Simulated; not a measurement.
# Run report: GeSi, single-point calculation

GeSi (slab, 4 atoms in the cell), computed with DFT, PBEsol, dispersion d3bj, paw_fr, spin-orbit coupling, PAW set soft_1.

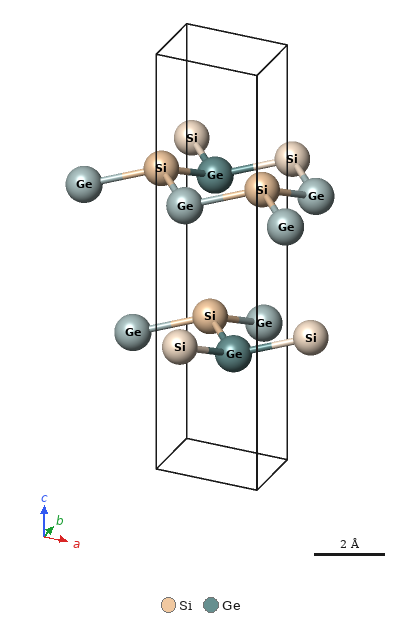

*The structure as given in the input (ball-and-stick view of the cell of the calculation, with the vacuum cut short, seen slightly off an axis; neighbours outside the cell are drawn fainter).*

### Input
```yaml
crystal:
  lattice:
    - [3.9206516688, 0.0, 0.0]
    - [-1.9603258344, 3.3953839446, 0.0]
    - [0.0, 0.0, 18.6760188852]
  atoms:
    - { symbol: Si, position: [0.3333333333, 0.6666666667, 0.2724354411] }
    - { symbol: Ge, position: [0.6666666667, 0.3333333333, 0.2409507094] }
    - { symbol: Si, position: [0.0, 1.1666666667, 0.5180985811] }
    - { symbol: Ge, position: [0.3333333333, 0.8333333333, 0.4866138495] }
kpoints:
  mp_grid: { grid: [6, 6, 1] }
hamiltonian:
  xc: pbesol
  pseudopotentials: { kind: paw_fr, paw: { folder: soft_1 } }
  dispersion: d3bj
scf:
  occupations: { method: gaussian, width: 0.1 }
output:
  forces: true
  eigenvalues: true
efield:
  axis: 3
  dipole_correction: true
  ramp_width: 0.04
magnetization:
  noncollinear: true
  spin_orbit: true
```

Run on 1 thread of Arm Neoverse V1, 24 GiB of memory available, shared host.

Launch command:
```bash
dft run input.yaml --threads 1 --pin off --max-ram 3072MiB --backend cpu --events-out ev --progress --plain --runs-dir out
```

### Log
```
Warning: [file] the record states the generating functional pbe (its physics header spells it `PBE`), which answers neither for hamiltonian.xc's functional nor for the pbesol family's — results may be inconsistent (PPs are generated against a specific XC)
Warning: [file] the record states the generating functional pbe (its physics header spells it `PBE`), which answers neither for hamiltonian.xc's functional nor for the pbesol family's — results may be inconsistent (PPs are generated against a specific XC)
Engine: dft, aarch64-unknown-linux-gnu
Pseudopotentials: kind: paw_fr
Pseudopotential: Si, paw, valence charge 4, recommended cutoff 420 eV (normal), [file]
Pseudopotential: Ge, paw, valence charge 14, recommended cutoff 420 eV (normal), [file]
Functional definition: PBEsol
  exchange = pbesol_x
  correlation = pbesol_c
non-collinear run that drives no moment, with spin-orbit: no starting moment large enough to seed its density (crystal.atoms[].spin), no starting occupations that ask for one, no magnetisation constraint and no magnetic field, so the semilocal B_xc is pinned to zero
Crystal: 4 atoms, lattice volume = 248.617 Å³
Basis set: ecut = 420 eV, 4935 PW (Γ), exchange–correlation on 54×54×250 points (8 copies of the dense FFT grid, shifted against one another)
Bands: 44, of which v1, the nominal top of the filled ones, is band 36 counted from 1 (35 counted from 0)
Symmetry: 1 space group operations + 1 with time reversal
Space group: P1 (ITA 1), of the structure as read, at distance tolerance 6.3e-5 Å
k-points: 20 of 36 (time reversal used)
Projection manifold: j_resolved (fully-relativistic pseudo-atomic orbitals)
Non-local potential: Si, projectors of the file, resolved by j, l = 0: 2, l = 1: 4, l = 2: 2
Non-local potential: Ge, projectors of the file, resolved by j, l = 0: 2, l = 1: 4, l = 2: 6, l = 3: 2
PAW form: soft (Blöchl's): semilocal exchange-correlation on the pseudo side does not see the compensation charge
PAW frozen core: Si, regenerated for the run's functional, and the local potential with it (the file was generated under x = pbe(κ = 0.804, μ = 0.2195149727645171), c = pbe(β = 0.06672455060314922))
PAW frozen core: Ge, regenerated for the run's functional, and the local potential with it (the file was generated under x = pbe(κ = 0.804, μ = 0.2195149727645171), c = pbe(β = 0.06672455060314922))
PAW one-centre angular grid: Si, 110 points (default); XC on 64 Gauss nodes
PAW one-centre angular grid: Ge, 590 points (default); XC on 64 Gauss nodes
Initial density: superposition of atomic densities (neutral atoms: chi_scale 0, normalization atom)
Initial wavefunctions: pseudopotential atomic-orbital guess
Functional: x = pbesol(κ = 0.804, μ = 0.12345679012345678), c = pbesol(β = 0.046)
SCF iter   1: F=—  HF=-9748.761050 eV  |F-HF|=—  |Δ(HF+E_count)|=         —  Δρ=2.27e-2  dr2=1.35e0  dr2_m=0.00e0 (ungated)  ethr=3.10e-3  |M|=0.00e0 ∫|m|=0.00e0 μB  |m|>n=0.0e0 m-floor=0.0e0 τ_xc=0.0e0  β_m=1.00  p=-0.000 e·Å  D=-2.47e-7 V/Å  ΔV_dip=0.00 eV  dr2_dipole=5.76e-6  V_vac-E_F(+/−)=5.78/5.78 eV  ⟨swp⟩=9.8  Hψ=4974  notcnv=0
efield: sawtooth ramp at fractional position 0.8595 (placed from the atoms, in the widest stretch of the axis that holds none; the zero of the levels goes with the place), width 0.0400; the density the first Hamiltonian is built on has a dipole p = -0.000 e·Å; the dipole correction subtracts the counter field D = -2.47e-7 V/Å, which shifts the + side's vacuum level by +0.00 eV against the − side's; the planar-averaged density in the ramp window peaks in size at 7.7e-7 e/Å³
preconditioner: auto → LDOS  [insulator: Δε(μ)=0.116 eV  Ē_g=7.310 eV  σ=0.100 eV  W_gap=0.59  n_scr=40 (ndim 8)  ℏωp=9.4 eV  f_vac=0.500  D(μ)=0.84/eV (n_scr^D=4)  ε∞_Penn≈2.7  β→1.0]
spin=Noncollinear: LDOS preconditioning applied to the charge; magnetization (m_x, m_y, m_z) channels mix plain (no charge-response kernel on spin).
SCF iter   2: F=—  HF=-9748.392611 eV  |F-HF|=—  |Δ(HF+E_count)|=   3.68e-1  Δρ=5.98e-3  dr2=1.49e-1  dr2_m=0.00e0 (ungated)  ethr=3.10e-3  |M|=0.00e0 ∫|m|=0.00e0 μB  |m|>n=0.0e0 m-floor=0.0e0 τ_xc=0.0e0  β_m=0.91  p=-0.007 e·Å  D=-4.77e-3 V/Å  ΔV_dip=0.09 eV  dr2_dipole=9.46e-3  V_vac-E_F(+/−)=4.53/4.44 eV  ⟨swp⟩=3.2  Hψ=1575  notcnv=0  defer=62
SCF iter   3: F=—  HF=-9748.350922 eV  |F-HF|=—  |Δ(HF+E_count)|=   4.17e-2  Δρ=1.59e-3  dr2=2.45e-2  dr2_m=0.00e0 (ungated)  ethr=4.15e-4  |M|=0.00e0 ∫|m|=0.00e0 μB  |m|>n=0.0e0 m-floor=0.0e0 τ_xc=0.0e0  β_m=0.80  p=0.002 e·Å  D=1.42e-3 V/Å  ΔV_dip=-0.03 eV  dr2_dipole=7.70e-3  V_vac-E_F(+/−)=4.63/4.66 eV  ⟨swp⟩=3.4  Hψ=1514  notcnv=0  defer=62
SCF iter   4: F=—  HF=-9748.347001 eV  |F-HF|=—  |Δ(HF+E_count)|=   3.92e-3  Δρ=4.22e-4  dr2=1.67e-3  dr2_m=0.00e0 (ungated)  ethr=6.79e-5  |M|=0.00e0 ∫|m|=0.00e0 μB  |m|>n=0.0e0 m-floor=0.0e0 τ_xc=0.0e0  β_m=0.73  p=-0.006 e·Å  D=-4.47e-3 V/Å  ΔV_dip=0.08 eV  dr2_dipole=3.37e-4  V_vac-E_F(+/−)=4.69/4.61 eV  ⟨swp⟩=2.9  Hψ=1704  notcnv=0  defer=62
SCF iter   5: F=—  HF=-9748.346735 eV  |F-HF|=—  |Δ(HF+E_count)|=   2.66e-4  Δρ=9.43e-5  dr2=3.60e-5  dr2_m=0.00e0 (ungated)  ethr=4.63e-6  |M|=0.00e0 ∫|m|=0.00e0 μB  |m|>n=0.0e0 m-floor=0.0e0 τ_xc=0.0e0  β_m=0.79  p=-0.005 e·Å  D=-3.33e-3 V/Å  ΔV_dip=0.06 eV  dr2_dipole=5.53e-8  V_vac-E_F(+/−)=4.65/4.59 eV  ⟨swp⟩=2.0  Hψ=1044  notcnv=0  defer=62
SCF iter   6: F=—  HF=-9748.346746 eV  |F-HF|=—  |Δ(HF+E_count)|=   1.07e-5  Δρ=3.88e-5  dr2=8.54e-6  dr2_m=0.00e0 (ungated)  ethr=1.00e-7  |M|=0.00e0 ∫|m|=0.00e0 μB  |m|>n=0.0e0 m-floor=0.0e0 τ_xc=0.0e0  β_m=0.74  p=-0.005 e·Å  D=-3.37e-3 V/Å  ΔV_dip=0.06 eV  dr2_dipole=3.68e-8  V_vac-E_F(+/−)=4.64/4.58 eV  ⟨swp⟩=2.0  Hψ=1552  notcnv=0  defer=62
SCF iter   7: F=—  HF=-9748.346747 eV  |F-HF|=—  |Δ(HF+E_count)|=   1.73e-6  Δρ=1.23e-5  dr2=8.03e-7  dr2_m=0.00e0 (ungated)  ethr=2.37e-8  |M|=0.00e0 ∫|m|=0.00e0 μB  |m|>n=0.0e0 m-floor=0.0e0 τ_xc=0.0e0  β_m=0.71  p=-0.005 e·Å  D=-3.43e-3 V/Å  ΔV_dip=0.06 eV  dr2_dipole=1.01e-7  V_vac-E_F(+/−)=4.64/4.58 eV  ⟨swp⟩=2.0  Hψ=1538  notcnv=0  defer=62
SCF iter   8: F=-9748.346748 eV  HF=-9748.346748 eV  |F-HF|=7.54e-9  |Δ(HF+E_count)|=   3.42e-7  Δρ=3.80e-6  dr2=8.11e-8  dr2_m=0.00e0 (ungated)  ethr=2.78e-10  |M|=0.00e0 ∫|m|=0.00e0 μB  |m|>n=0.0e0 m-floor=0.0e0 τ_xc=0.0e0  p=-0.005 e·Å  D=-3.41e-3 V/Å  ΔV_dip=0.06 eV  dr2_dipole=1.34e-8  V_vac-E_F(+/−)=4.64/4.58 eV  ⟨swp⟩=14.3  Hψ=4596  notcnv=0
SCF 1 converged in 8 iterations: F = -9748.346748 eV  dr2 = 8.11e-8
  greatest PAW one-centre occupation: 0.998 electrons in one spin orbital (limit 2), on the Ge atom at site 3 (counted from 0), in its partial waves of l = 2
```

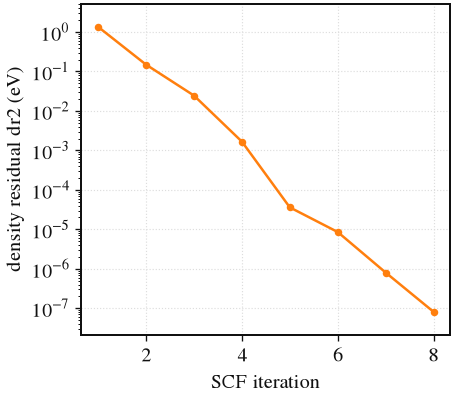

*Convergence of the self-consistent field: density residual dr2 against the SCF iteration.*

The residual falls at every step.

```
SCF converged after 8 iterations
Magnetization: |M| = 0.0000 μB,  M = (+0.0000, +0.0000, +0.0000) μB
Absolute magnetization: 0.0000 μB (∫|m|)
  site 0: m = (+0.0000, +0.0000, +0.0000) μB, |m| = 0.0000 μB  (R = 0.96 Å)
  site 1: m = (+0.0000, +0.0000, +0.0000) μB, |m| = 0.0000 μB  (R = 0.96 Å)
  site 2: m = (+0.0000, +0.0000, +0.0000) μB, |m| = 0.0000 μB  (R = 0.96 Å)
  site 3: m = (+0.0000, +0.0000, +0.0000) μB, |m| = 0.0000 μB  (R = 0.96 Å)
Free energy (F): -9748.346748 eV
Harris-Foulkes:  -9748.346748 eV  (|F-HF|=7.54e-9)
Internal energy: -9748.342733 eV  (E = F + TS)
E sigma→0 (E₀):  -9748.344740 eV
Entropy (-TS):   -0.004015 eV (-1.004 meV/atom)
Fermi energy:    -0.531307 eV
Dipole field:    D = -0.003550 V/Å  (p = -0.004878 e·Å, saw-weighted, corrected)
Work function:   Φ+ = 4.6421 eV   Φ− = 4.5758 eV
Levels:          The Fermi level and band energies are counted from a zero that moves with the ramp; work functions are not
--- Per-component energies (eV) ---
  E_band       = -584.996184
  E_kinetic    = 261.334920
  E_local      = -14279.732643  (includes V_loc(G=0)·N_el)
  E_nonlocal   = 483.641171
  E_hartree    = 6877.014044
  E_xc         = -250.482974
  E_vxc        = -221.027516  (∫ρ·V_xc dr)
  E_paw        = -4938.543350  (= ΣΔE_a)
  E_vpaw       = -583.210640  (= ΣTr[D̂ρ^β])
  E_aug_tail   = 0.000113  (compensation charges beyond the density's cutoff)
  E_efield     = 0.000009  (sawtooth field / dipole correction)
  E_vefield    = -0.020860  (∫n·V_field dr)
  E_ewald      = 2097.271684
  E_disp       = -0.750873  (pairwise vdW)
  E_core_change = 1.905168  (= ΣΔE_core)
  E_smearing   = -0.004015  (= −TS)
  E_closure    = -0.000000  (closes the sum)
  Σ components = -9748.346748   (vs F -9748.346748, Δ=0.00e0)
--- Forces (eV/Å), atoms counted from 1 ---
  atom   1  Si    -0.01744803     0.02002961     0.15195426
  atom   2  Ge    -0.00160702     0.00786269     0.14546206
  atom   3  Si     0.00027261    -0.00126495    -0.15328245
  atom   4  Ge     0.01878110    -0.02662550    -0.14416292
  max |Σ_I F_I| component: 2.90e-5 eV/Å
--- Band table (eV; the first three rows and the last of 20) ---
  k-point 0: bands = ["-25.2678", "-25.2678", "-25.2341", "-25.2341", "-25.2269", "-25.2269", "-25.1966", "-25.1966", "-24.6909", "-24.6909", "-24.6628", "-24.6628", "-24.6572", "-24.6572", "-24.6363", "-24.6363", "-24.6304", "-24.6304", "-24.6068", "-24.6068", "-11.8652", "-11.8652", "-11.7842", "-11.7842", "-4.2131", "-4.2131", "-3.4268", "-3.4268", "-1.3798", "-1.3798", "-1.3557", "-1.3557", "-1.2578", "-1.2578", "-1.2330", "-1.2330", "0.7001", "0.7001", "0.7398", "0.7398", "1.5318", "1.5318", "2.9033", "2.9033"]
  k-point 1: bands = ["-25.2678", "-25.2671", "-25.2341", "-25.2334", "-25.2262", "-25.2262", "-25.1959", "-25.1959", "-24.6908", "-24.6896", "-24.6630", "-24.6630", "-24.6571", "-24.6559", "-24.6353", "-24.6350", "-24.6307", "-24.6307", "-24.6058", "-24.6054", "-11.5501", "-11.5485", "-11.4703", "-11.4687", "-4.2771", "-4.2496", "-3.8902", "-3.8650", "-3.1681", "-3.1119", "-2.7080", "-2.6499", "-1.8503", "-1.8469", "-1.8131", "-1.8094", "1.4913", "1.5371", "1.6317", "1.6419", "1.7382", "1.7521", "2.9211", "2.9455"]
  k-point 2: bands = ["-25.2671", "-25.2664", "-25.2334", "-25.2327", "-25.2249", "-25.2249", "-25.1946", "-25.1946", "-24.6894", "-24.6882", "-24.6636", "-24.6636", "-24.6557", "-24.6545", "-24.6329", "-24.6325", "-24.6313", "-24.6312", "-24.6034", "-24.6029", "-10.6479", "-10.6451", "-10.5747", "-10.5718", "-6.3257", "-6.3256", "-6.2374", "-6.2351", "-2.7922", "-2.7603", "-2.5752", "-2.5727", "-2.5300", "-2.5257", "-2.0872", "-2.0652", "0.6645", "0.6999", "0.9034", "0.9166", "1.3316", "1.3380", "1.9334", "1.9458"]
  k-point 19: bands = ["-25.2665", "-25.2665", "-25.2327", "-25.2327", "-25.2243", "-25.2243", "-25.1940", "-25.1940", "-24.6881", "-24.6881", "-24.6639", "-24.6639", "-24.6543", "-24.6543", "-24.6316", "-24.6316", "-24.6314", "-24.6314", "-24.6019", "-24.6019", "-9.7479", "-9.7479", "-9.6747", "-9.6747", "-7.7628", "-7.7628", "-7.7311", "-7.7311", "-2.8563", "-2.8563", "-2.8074", "-2.8074", "-1.9764", "-1.9764", "-1.3378", "-1.3378", "0.0732", "0.0732", "0.2347", "0.2347", "0.8155", "0.8155", "0.9271", "0.9271"]
```

### Summary

```json
{"quantity": "outcome", "value": "converged"}
{"quantity": "electrons treated", "value": "36"}
{"quantity": "free energy", "value": "−9748.3467 eV"}
{"quantity": "Fermi energy", "value": "−0.531 eV"}
{"quantity": "gap on the k-point mesh", "value": "0.12 eV"}
{"quantity": "net moment of the cell", "value": "0.00 μB"}
{"quantity": "integrated absolute moment", "value": "0.00 μB"}
{"quantity": "largest force (length of the vector)", "value": "0.154 eV/Å"}
{"quantity": "wall time", "value": "56 s"}
{"quantity": "peak memory", "value": "0.85 GiB"}
```

### Notes

Settings chosen away from the usual ones: kpoints.mp_grid.grid set to [6, 6, 1] (from [9, 9, 1]); hamiltonian.xc set to pbesol (from pbe); hamiltonian.pseudopotentials set to {"kind": "paw_fr"}; magnetization set to {"noncollinear": true, "spin_orbit": true}; basis.ecutwfc removed. These settings are looser than, or depart from, a standard set-up, so the numbers are not reference values for this system. The program warns: the PAW datasets were made with another functional.
